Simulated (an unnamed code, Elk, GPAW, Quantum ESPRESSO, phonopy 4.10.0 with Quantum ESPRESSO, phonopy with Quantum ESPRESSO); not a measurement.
## KNb3 (Pm-3m): zone-centre modes from displaced atoms

Is this structure of KNb3 (Pm-3m) stable at the zone centre?

Main program and level: Quantum ESPRESSO 7.5; DFT LDA, plane waves, GBRV ultrasoft pseudopotentials (first level).

The structure was built from a prototype and need not be the compound's stable phase.

## (1) The starting structure

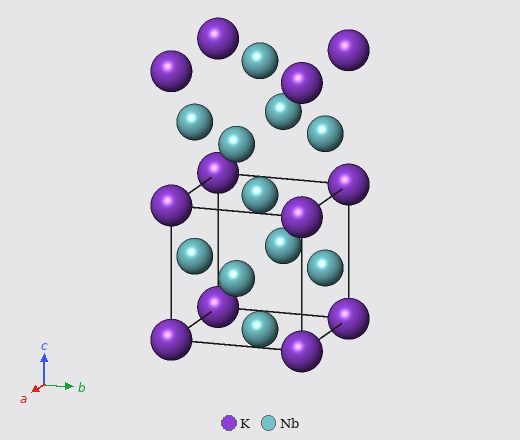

The starting structure, seen slightly off an axis (potassium purple, niobium teal). 1×1×2 cells are drawn. Some periodic images of atoms are drawn too.

## (2) A probe with smearing

A cheap run with smearing and empty bands tells whether the crystal has a gap, which sets the smearing width and the k meshes later on.

This step: DFT LDA, scalar-relativistic, plane waves, PAW; PAW set soft_1 (unnamed code).

input.yaml

```yaml
crystal:
  lattice:
    - [4.94554236, 0.0, 0.0]
    - [0.0, 4.94554236, 0.0]
    - [0.0, 0.0, 4.94554236]
  atoms:
    - { symbol: K, position: [0.0, 0.0, 0.0] }
    - { symbol: Nb, position: [0.0, 0.5, 0.5] }
    - { symbol: Nb, position: [0.5, 0.0, 0.5] }
    - { symbol: Nb, position: [0.5, 0.5, 0.0] }
kpoints:
  mp_grid: { grid: [4, 4, 4] }
hamiltonian:
  xc: lda
  pseudopotentials: { kind: paw, paw: { folder: soft_1 }, xc_functional: pbe }
scf:
  occupations: { method: gaussian, width: 0.1 }
output:
  forces: true
  stress: true
  eigenvalues: true
```

Run with:

```sh
$ dft run input.yaml --threads 2 --pin off --max-ram 5120MiB --backend cpu --events-out ev --progress --plain --runs-dir out
```

Numbers of over 12 decimals in the logs are rounded to 6 here.

What it wrote:

```text
Engine: dft, x86_64-unknown-linux-gnu
Pseudopotentials: kind: paw
Pseudopotential: K, paw, valence charge 9, recommended cutoff 420 eV (normal), soft_1/K.paw
Pseudopotential: Nb, paw, valence charge 13, recommended cutoff 420 eV (normal), soft_1/Nb.paw
Functional definition: SPW92
  exchange = slater_x
  correlation = pw_c
Crystal: 4 atoms, lattice volume = 120.960 Å³
Basis set: ecut = 420 eV, 2373 PW (Γ)
Bands: 29, of which v1, the nominal top of the filled ones, is band 24 counted from 1 (23 counted from 0)
Symmetry: 48 space group operations
Space group: Pm-3m (ITA 221), of the structure as read, at distance tolerance 4.9e-5 Å
k-points: 10 of 64
Non-local potential: K, projectors of the file, l = 0: 3, l = 1: 2, l = 2: 2
Non-local potential: Nb, projectors of the file, l = 0: 3, l = 1: 2, l = 2: 2, l = 3: 1
PAW form: soft (Blöchl's): semilocal exchange-correlation on the pseudo side does not see the compensation charge
[...]
Σ components = -14814.444016   (vs F -14814.444016, Δ=0.00e0)
--- Forces (eV/Å), atoms counted from 1 ---
  atom   1  K      0.00000000    -0.00000000     0.00000000
  atom   2  Nb     0.00000000    -0.00000000     0.00000000
  atom   3  Nb     0.00000000    -0.00000000     0.00000000
  atom   4  Nb     0.00000000    -0.00000000     0.00000000
  max |Σ_I F_I| component: 1.03e-28 eV/Å
--- Stress (GPa, compression-positive) ---
      -19.061525       0.000000       0.000000
        0.000000     -19.061525       0.000000
        0.000000       0.000000     -19.061525
  P = ⅓ Tr σ = -19.0615 GPa (-190.615 kbar)
--- Band table (eV; the first three rows and the last of 10) ---
  k-point 0: bands = [... 20 lower, 7.0459, 7.0459, 7.0459, 9.0498, 9.0498, 9.0498, 10.0551, 10.0551, ... 1 higher]
  k-point 1: bands = [... 20 lower, 7.1977, 7.3043, 7.3043, 8.8076, 8.9808, 8.9808, 9.4820, 9.6102, ... 1 higher]
  k-point 2: bands = [... 20 lower, 7.7380, 7.9144, 7.9144, 8.2301, 8.2301, 8.5108, 8.7370, 9.0546, ... 1 higher]
  k-point 9: bands = [... 20 lower, 8.2926, 8.2926, 8.2926, 8.9087, 9.0190, 9.0190, 9.0190, 9.4188, ... 1 higher]
[key lines of the parts left out:]
SCF converged after 9 iterations
Free energy (F): -14814.444016 eV
Fermi energy:    8.353003 eV
```

Run time: 1.8 s. Hardware: 2 threads of Intel Xeon 6975P-C (Granite Rapids), shared host; peak memory 0.36 GiB; 1.3 s of CPU time.

Numbers from this step:

```yaml
pressure: -19.06 GPa
volume_per_atom: 30.24 Å³
gap_on_the_k_mesh: 0 eV
```

No gap opens on this mesh, so smearing is kept; the start stands at -19 GPa.

## (3) Relaxing the cell, Quantum ESPRESSO LDA

A level has its own equilibrium cell, which is sought here; levels that aren't relaxed below take the first one's cell. Plane waves with GBRV ultrasoft potentials: the basis doesn't move with the atoms and converges with the cutoff.

This step: DFT LDA, plane waves, GBRV ultrasoft pseudopotentials (Quantum ESPRESSO 7.5).

relax.py

```python
import os
import numpy as np
from ase.io import read, write
from ase.calculators.espresso import Espresso, EspressoProfile
from ase.constraints import FixSymmetry
from ase.optimize import BFGS
from ase.filters import FrechetCellFilter

def calculator(label):
    return Espresso(profile=EspressoProfile(command='mpirun -n 2 pw.x -nk 2', pseudo_dir=os.path.abspath('pseudo')), directory=label,
                    pseudopotentials={'K': 'K.upf', 'Nb': 'Nb.upf'}, kpts=(8, 8, 8),
                    input_data=dict(ecutwfc=54.0, ecutrho=324.0, occupations='smearing', smearing='fd', degauss=0.00735, conv_thr=1e-10,
                                    mixing_beta=0.7, electron_maxstep=200, tprnfor=True, tstress=True))

atoms = read('POSCAR')
atoms.set_constraint(FixSymmetry(atoms, symprec=1e-3))
atoms.calc = calculator('relax')
opt = BFGS(FrechetCellFilter(atoms), trajectory='relax.traj')
if not opt.run(fmax=0.002, steps=80):
    raise RuntimeError('relaxation not converged')
print('cell', atoms.cell.cellpar().round(4), 'volume per atom', round(atoms.get_volume() / len(atoms), 4))
```

POSCAR

```
K  Nb
 1.0000000000000000
     4.9455423600000001    0.0000000000000000    0.0000000000000000
     0.0000000000000000    4.9455423600000001    0.0000000000000000
     0.0000000000000000    0.0000000000000000    4.9455423600000001
 K   Nb 
   1   3
Direct
  0.0000000000000000  0.0000000000000000  0.0000000000000000
  0.0000000000000000  0.5000000000000000  0.5000000000000000
  0.5000000000000000  0.0000000000000000  0.5000000000000000
  0.5000000000000000  0.5000000000000000  0.0000000000000000
```

Run with:

```sh
$ python relax.py
```

What it wrote:

```text
[clock times left out]
Step          Energy          fmax
BFGS:    0    -5585.714915        3.581807
BFGS:    1    -5586.250776        3.415051
BFGS:    2    -5588.046529        2.523789
BFGS:    3    -5589.186312        1.225991
BFGS:    4    -5589.433965        0.403111
BFGS:    5    -5589.460597        0.039801
BFGS:    6    -5589.460725        0.001330
cell [ 4.2593  4.2593  4.2593 90.     90.     90.    ] volume per atom 19.3173
```

Step by step:

```tsv
step	energy less that of the first step (eV)	volume (Å³)
1	0.0000	120.96
2	-0.5359	116.41
3	-2.3316	100.19
4	-3.4714	86.24
5	-3.7191	74.84
6	-3.7457	77.51
7	-3.7458	77.27
```

```tsv
cell as run	before	after	change
a (Å)	4.946	4.259	-13.9 %
b (Å)	4.946	4.259	-13.9 %
c (Å)	4.946	4.259	-13.9 %
volume (Å³/atom)	30.24	19.32	-36.1 %
```

Final coordinates:

```xyz
4
Lattice="4.2593 0.0000 0.0000 0.0000 4.2593 0.0000 0.0000 0.0000 4.2593" Properties=species:S:1:pos:R:3 pbc="T T T"
K     0.0000    0.0000    0.0000
Nb    0.0000    2.1296    2.1296
Nb    2.1296    0.0000    2.1296
Nb    2.1296    2.1296    0.0000
```

Numbers from this step:

* volume per atom: 19.32 Å³

The cutoff is raised for this step, since the stress converges more slowly than the forces and a low one would shrink the cell.

## (4) Forces on displaced atoms, Quantum ESPRESSO LDA (own cell)

At the zone centre all cells move alike, so single atoms of the unit cell are moved, by 0.03 Å along the few directions that symmetry leaves unlike.

forces.py

```python
import os
import numpy as np
from ase.io import read, write
from ase.calculators.espresso import Espresso, EspressoProfile
from glob import glob

def calculator(label):
    return Espresso(profile=EspressoProfile(command='mpirun -n 2 pw.x -nk 2', pseudo_dir=os.path.abspath('pseudo')), directory=label,
                    pseudopotentials={'K': 'K.upf', 'Nb': 'Nb.upf'}, kpts=(8, 8, 8),
                    input_data=dict(ecutwfc=40.0, ecutrho=240.0, occupations='smearing', smearing='fd', degauss=0.00735, conv_thr=1e-10,
                                    mixing_beta=0.7, electron_maxstep=200, tprnfor=True, tstress=False))

forces = []
for name in sorted(glob('POSCAR-*')):
    atoms = read(name, format='vasp')
    atoms.calc = calculator(name.replace('POSCAR', 'disp'))
    forces.append(atoms.get_forces())
    print(name, 'energy', round(atoms.get_potential_energy(), 6), 'eV  largest force', round(float(abs(forces[-1]).max()), 5), 'eV/A', flush=True)
np.save('forces.npy', np.array(forces))
```

POSCAR

```
K  Nb
 1.0000000000000000
     4.2592723999999977    0.0000000000000000    0.0000000000000000
     0.0000000000000000    4.2592723999999977    0.0000000000000000
     0.0000000000000000    0.0000000000000000    4.2592723999999977
 K   Nb 
   1   3
Direct
  0.0000000000000000  0.0000000000000000  0.0000000000000000
  0.0000000000000000  0.5000000000000000  0.5000000000000000
  0.5000000000000000  0.0000000000000000  0.5000000000000000
  0.5000000000000000  0.5000000000000000  0.0000000000000000
```

displace.py

```python
import phonopy
from phonopy.interface.calculator import read_crystal_structure, write_supercells_with_displacements

cell, info = read_crystal_structure('POSCAR', interface_mode='vasp')
ph = phonopy.Phonopy(cell, supercell_matrix=[1, 1, 1], primitive_matrix='P')
ph.generate_displacements(distance=0.03)
write_supercells_with_displacements('vasp', ph.supercell, ph.supercells_with_displacements)
ph.save('phonopy_disp.yaml')
print(len(ph.supercells_with_displacements), 'displaced supercells of', len(ph.supercell), 'atoms')
```

Run with:

```sh
$ python displace.py
$ python forces.py
```

What it wrote:

```text
POSCAR-001 energy -5589.395063 eV  largest force 0.14698 eV/A
POSCAR-002 energy -5589.396182 eV  largest force 0.09917 eV/A
```

The largest force components lie between 0.099 and 0.15 eV/Å. The forces are taken at 40 Ry, well under the cutoff of the relaxation, so they carry a larger basis error.

## (5) Force constants by phonopy, Quantum ESPRESSO LDA (own cell)

Forces over shifts give the constants, symmetry fills in the rest, and the drift of the forces is removed so that the acoustic modes vanish at Γ.

phonons.py

```python
import numpy as np
import phonopy

ph = phonopy.load('phonopy_disp.yaml', produce_fc=False, is_nac=False)
f = np.load('forces.npy')
ph.forces = f - f.mean(axis=1, keepdims=True)
ph.produce_force_constants()
ph.symmetrize_force_constants()
ph.run_qpoints([[0, 0, 0]])
print('THz', np.round(ph.qpoints.frequencies[0], 3))
ph.set_irreps([0, 0, 0], degeneracy_tolerance=0.05)
ph.show_irreps()
```

Run with:

```sh
$ python phonons.py
```

What it wrote:

```text
THz [-1.244 -1.244 -1.244 -0.    -0.     0.     3.466  3.466  3.466  6.771
  6.771  6.771]

-------------------------------
  Irreducible representations
-------------------------------
q-point: [0. 0. 0.]
Point group: m-3m
Point group at q-point: m-3m

Original rotation matrices:

     1         2         3         4         5         6
 --------  --------  --------  --------  --------  --------
  1  0  0  -1  0  0   0 -1  0   0  1  0  -1  0  0   1  0  0
  0  1  0   0 -1  0   1  0  0  -1  0  0   0 -1  0   0  1  0
  0  0  1   0  0 -1   0  0  1   0  0 -1   0  0  1   0  0 -1

     7         8         9        10        11        12
 --------  --------  --------  --------  --------  --------
  0  1  0   0 -1  0   1  0  0  -1  0  0   0 -1  0   0  1  0
 -1  0  0   1  0  0   0 -1  0   0  1  0  -1  0  0   1  0  0
  0  0  1   0  0 -1   0  0 -1   0  0  1   0  0 -1   0  0  1

    13        14        15        16        17        18
 --------  --------  --------  --------  --------  --------
 -1  0  0   1  0  0   0  1  0   0 -1  0   0  0  1   0  0 -1
  0  1  0   0 -1  0   1  0  0  -1  0  0   1  0  0  -1  0  0
  0  0 -1   0  0  1   0  0 -1   0  0  1   0  1  0   0 -1  0

    19        20        21        22        23        24
 --------  --------  --------  --------  --------  --------
  0  0  1   0  0 -1   0  0  1   0  0 -1   0  0  1   0  0 -1
  0 -1  0   0  1  0  -1  0  0   1  0  0   0  1  0   0 -1  0
  1  0  0  -1  0  0   0 -1  0   0  1  0  -1  0  0   1  0  0

    25        26        27        28        29        30
 --------  --------  --------  --------  --------  --------
  0  0 -1   0  0  1   0  0 -1   0  0  1   0  0 -1   0  0  1
  1  0  0  -1  0  0   0 -1  0   0  1  0  -1  0  0   1  0  0
  0 -1  0   0  1  0  -1  0  0   1  0  0   0  1  0   0 -1  0

    31        32        33        34        35        36
 --------  --------  --------  --------  --------  --------
  0  0 -1   0  0  1   0  1  0   0 -1  0   1  0  0  -1  0  0
[...]
37        38        39        40        41        42
 --------  --------  --------  --------  --------  --------
[...]
43        44        45        46        47        48
 --------  --------  --------  --------  --------  --------
[...]
Transformation matrix:

 1.000  0.000  0.000
 0.000  1.000  0.000
 0.000  0.000  1.000

Rotation matrices after transformation matrix:

     E         i        C4        S4       C4^2       sgh
 --------  --------  --------  --------  --------  --------
[...]
C4        S4       C4^2       sgh       C2        sgd
 --------  --------  --------  --------  --------  --------
[...]
C4^2       sgh       C2        sgd       C3        S6
 --------  --------  --------  --------  --------  --------
[...]
C2        sgd       C3        S6        C4        S4
 --------  --------  --------  --------  --------  --------
[...]
C3        S6        C2        sgd       C3        S6
 --------  --------  --------  --------  --------  --------
[...]
C4        S4        C3        S6        C4        S4
 --------  --------  --------  --------  --------  --------
[...]
0  1  0   0 -1  0   0  0  1   0  0 -1   0  0  1   0  0 -1
  1  0  0  -1  0  0   1  0  0  -1  0  0   0 -1  0   0  1  0

    C3        S6        C2        sgd       C3        S6
 --------  --------  --------  --------  --------  --------
  0 -1  0   0  1  0  -1  0  0   1  0  0   0 -1  0   0  1  0
  0  0  1   0  0 -1   0  0  1   0  0 -1   0  0 -1   0  0  1
 -1  0  0   1  0  0   0  1  0   0 -1  0   1  0  0  -1  0  0

    C2        sgd       C3        S6        C4        S4
 --------  --------  --------  --------  --------  --------
 -1  0  0   1  0  0   0  1  0   0 -1  0   1  0  0  -1  0  0
  0  0 -1   0  0  1   0  0 -1   0  0  1   0  0 -1   0  0  1
  0 -1  0   0  1  0  -1  0  0   1  0  0   0  1  0   0 -1  0

Character table:

  1 (  -1.244): T1u
    ( 3,   0.0) ( 3, 180.0) ( 1,   0.0) ( 1, 180.0) ( 1, 180.0) ( 1,   0.0)
    ( 1,   0.0) ( 1, 180.0) ( 1, 180.0) ( 1,   0.0) ( 1, 180.0) ( 1,   0.0)
    ( 1, 180.0) ( 1,   0.0) ( 1, 180.0) ( 1,   0.0) ( 0,   0.0) ( 0,   0.0)
    ( 1, 180.0) ( 1,   0.0) ( 0,   0.0) ( 0,   0.0) ( 1,   0.0) ( 1, 180.0)
    ( 0,   0.0) ( 0,   0.0) ( 1, 180.0) ( 1,   0.0) ( 0,   0.0) ( 0,   0.0)
    ( 1,   0.0) ( 1, 180.0) ( 0,   0.0) ( 0,   0.0) ( 1,   0.0) ( 1, 180.0)
    ( 0,   0.0) ( 0,   0.0) ( 1, 180.0) ( 1,   0.0) ( 0,   0.0) ( 0,   0.0)
    ( 1, 180.0) ( 1,   0.0) ( 0,   0.0) ( 0,   0.0) ( 1,   0.0) ( 1, 180.0)

  4 (  -0.000): T1u
    ( 3,   0.0) ( 3, 180.0) ( 1,   0.0) ( 1, 180.0) ( 1, 180.0) ( 1,   0.0)
    ( 1,   0.0) ( 1, 180.0) ( 1, 180.0) ( 1,   0.0) ( 1, 180.0) ( 1,   0.0)
    ( 1, 180.0) ( 1,   0.0) ( 1, 180.0) ( 1,   0.0) ( 0,   0.0) ( 0,   0.0)
    ( 1, 180.0) ( 1,   0.0) ( 0,   0.0) ( 0,   0.0) ( 1,   0.0) ( 1, 180.0)
    ( 0,   0.0) ( 0,   0.0) ( 1, 180.0) ( 1,   0.0) ( 0,   0.0) ( 0,   0.0)
    ( 1,   0.0) ( 1, 180.0) ( 0,   0.0) ( 0,   0.0) ( 1,   0.0) ( 1, 180.0)
    ( 0,   0.0) ( 0,   0.0) ( 1, 180.0) ( 1,   0.0) ( 0,   0.0) ( 0,   0.0)
    ( 1, 180.0) ( 1,   0.0) ( 0,   0.0) ( 0,   0.0) ( 1,   0.0) ( 1, 180.0)

  7 (   3.466): T2u
[...]
10 (   6.771): T1u
    ( 3,   0.0) ( 3, 180.0) ( 1,   0.0) ( 1, 180.0) ( 1, 180.0) ( 1,   0.0)
    ( 1,   0.0) ( 1, 180.0) ( 1, 180.0) ( 1,   0.0) ( 1, 180.0) ( 1,   0.0)
    ( 1, 180.0) ( 1,   0.0) ( 1, 180.0) ( 1,   0.0) ( 0,   0.0) ( 0,   0.0)
    ( 1, 180.0) ( 1,   0.0) ( 0,   0.0) ( 0,   0.0) ( 1,   0.0) ( 1, 180.0)
    ( 0,   0.0) ( 0,   0.0) ( 1, 180.0) ( 1,   0.0) ( 0,   0.0) ( 0,   0.0)
    ( 1,   0.0) ( 1, 180.0) ( 0,   0.0) ( 0,   0.0) ( 1,   0.0) ( 1, 180.0)
    ( 0,   0.0) ( 0,   0.0) ( 1, 180.0) ( 1,   0.0) ( 0,   0.0) ( 0,   0.0)
    ( 1, 180.0) ( 1,   0.0) ( 0,   0.0) ( 0,   0.0) ( 1,   0.0) ( 1, 180.0)
```

Numbers from this step:

```
highest optical zone-centre mode (no LO-TO term) : 225.9 cm⁻¹
lowest optical zone-centre mode                  : -41.5 cm⁻¹
```

No LO-TO term; unit eigenvectors of the mass-weighted matrix. The modes at Γ (shares of kinetic energy by element, %) (negative means imaginary):

```tsv
mode	frequency (cm⁻¹)	symmetry	K %	Nb %
1	-41.5	T1u	20	80
2	-41.5	T1u	20	80
3	-41.5	T1u	20	80
4	0.0	T1u	12	88
5	0.0	T1u	12	88
6	0.0	T1u	12	88
7	115.6	T2u	0	100
8	115.6	T2u	0	100
9	115.6	T2u	0	100
10	225.9	T1u	68	32
11	225.9	T1u	68	32
12	225.9	T1u	68	32
```

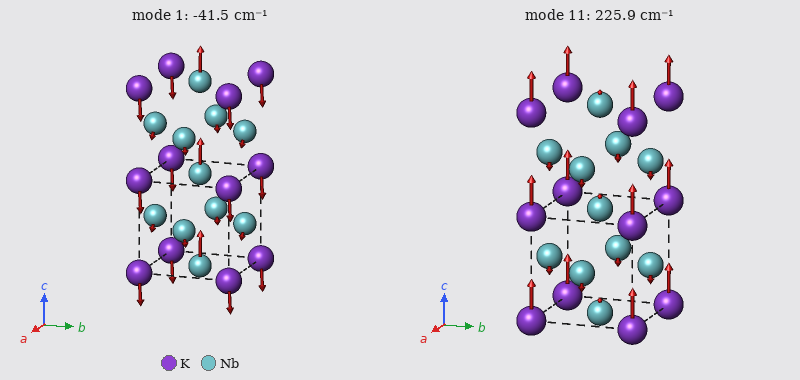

Displacement patterns of modes 1 and 11 at Γ; arrows are exaggerated. 1×1×2 cells are drawn. Some periodic images of atoms are drawn too.

The lowest optical mode at Γ is imaginary, 42i cm⁻¹.

## (6) Displaced cells, GPAW LDA szp(dzp)

Atomic orbitals (szp(dzp)) on a grid make a smaller and less complete basis than plane waves.

This step: DFT LDA, scalar-relativistic, numerical atomic orbitals (szp(dzp)), GPAW PAW setups (GPAW 26.7.0).

forces.py

```python
import os
import numpy as np
from ase.io import read, write
from gpaw import GPAW, FermiDirac
from glob import glob
from ase.parallel import parprint, world

def calculator(label):
    return GPAW(mode='lcao', basis='szp(dzp)', h=0.14, xc='LDA', kpts={'size': (10, 10, 10), 'gamma': True},
                occupations=FermiDirac(0.1), convergence={'density': 1e-7}, maxiter=200, txt=label + '.txt')

forces = []
for name in sorted(glob('POSCAR-*')):
    atoms = read(name, format='vasp')
    atoms.calc = calculator(name.replace('POSCAR', 'disp'))
    forces.append(atoms.get_forces())
    parprint(name, 'energy', round(atoms.get_potential_energy(), 6), 'eV  largest force', round(float(abs(forces[-1]).max()), 5), 'eV/A', flush=True)
if world.rank == 0:
    np.save('forces.npy', np.array(forces))
```

POSCAR is that of step 4.

displace.py is that of step 4.

Run with:

```sh
$ python displace.py
$ mpirun -n 2 gpaw python forces.py
```

What it wrote:

```text

```

The run was cut off at its time limit.

The time allotted to this level ran out, so this level gives no phonons.

## (7) Displaced cells, Elk LDA

An all-electron basis needs no pseudopotential; its forces carry a basis error. Each shift is made both ways, which removes forces left at rest.

This step: DFT LDA, all-electron LAPW, scalar-relativistic valence (Elk 11.2.3 (patched)).

forces.py

```python
import os
import numpy as np
from ase.io import read, write
from ase.calculators.elk import ELK, ElkProfile
from glob import glob

def calculator(label):
    return ELK(profile=ElkProfile(command='elk', sppath=os.path.abspath('species') + '/'), directory=label, tasks=[0], xctype=3, ngridk=np.array((10, 10, 10)),
               rgkmax=8.0, gmaxvr=14.0, lmaxo=8, lmaxapw=10, stype=3, swidth=0.00367, epspot=1e-8, epsengy=1e-6, maxscl=200, mixtype=3, nempty=6)

forces = []
for name in sorted(glob('POSCAR-*')):
    atoms = read(name, format='vasp')
    atoms.calc = calculator(name.replace('POSCAR', 'disp'))
    forces.append(atoms.get_forces())
    print(name, 'energy', round(atoms.get_potential_energy(), 6), 'eV  largest force', round(float(abs(forces[-1]).max()), 5), 'eV/A', flush=True)
np.save('forces.npy', np.array(forces))
```

POSCAR is that of step 6.

displace.py, as its differences from that of step 6:

```diff
@@ -5,3 +5,3 @@
 ph = phonopy.Phonopy(cell, supercell_matrix=[1, 1, 1], primitive_matrix='P')
-ph.generate_displacements(distance=0.03)
+ph.generate_displacements(distance=0.03, is_plusminus=True)
 write_supercells_with_displacements('vasp', ph.supercell, ph.supercells_with_displacements)
```

Run with:

```sh
$ python displace.py
$ OMP_NUM_THREADS=2 python forces.py
```

What it wrote:

```text
POSCAR-001 energy -327889.694804 eV  largest force 0.16712 eV/A
POSCAR-002 energy -327889.694792 eV  largest force 0.16759 eV/A
POSCAR-003 energy -327889.696038 eV  largest force 0.10492 eV/A
```

The run was cut off at its time limit.

The time allotted to this level ran out, so this level gives no phonons.

## (8) Results

```
space group after relaxation                                   : Pm-3m
highest optical zone-centre mode (no LO-TO term) (first level) : 225.9 cm⁻¹
```

**Reading.** With Quantum ESPRESSO LDA the optical modes of KNb3 at the zone centre run from 42i to 226 cm⁻¹, so the structure is a saddle point at this level. No phonons were obtained from GPAW LDA szp(dzp) and Elk LDA. These are harmonic frequencies at zero temperature: anharmonic shifts and linewidths and thermal expansion are left out. In a metal the frequencies hang on the k mesh and the smearing, most of all near Kohn anomalies. The unnamed code's run uses PAW files made for PBE under another functional. The structure is a hypothetical one, built on a prototype.

[Host names and launcher messages were left out of these logs when they were recorded.]

[Logs are printed without paths, hosts, clocks, repeated set-up lines and the standing remarks that a program may print on its own settings, such as how far it seeks lower states.]

[Hosts, paths, dates, database ids (printed as entryN), source tags and the programs' standing remarks are cut or masked in the printed files.]
